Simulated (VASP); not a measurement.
# Band structure of Cl-terminated Ge(111)

Cl-terminated Ge(111) as a slab 18 Å thick, with a = 4.035 Å in the plane. These bands were computed with PBEsol in VASP (a plane-wave cutoff of 320 eV and 9 × 9 × 1 k-points). Dots are the computed points. Zero is the top of the valence band.

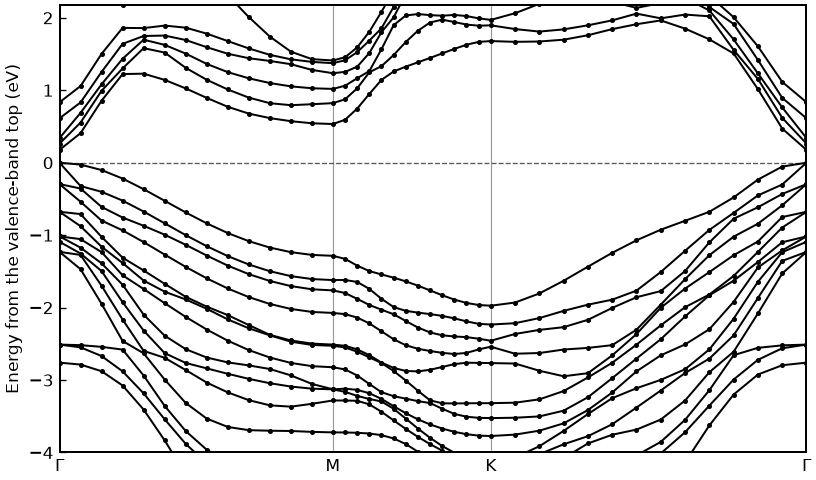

Both band edges lie at Γ on this path. The smallest gap on the path, 0.18 eV, is a vertical one to within 0.01 eV. Its gap isn't that of the bulk: the slab is thin and has surfaces. Spin–orbit coupling isn't included.

Cost of the run (VASP, SCF and bands, PBEsol, Ge10HCl, 12 atoms, k-mesh 9×9×1, cutoff 320 eV): 37 s of wall time on 4 MPI ranks of Intel Xeon 6975P-C (Granite Rapids), shared host.
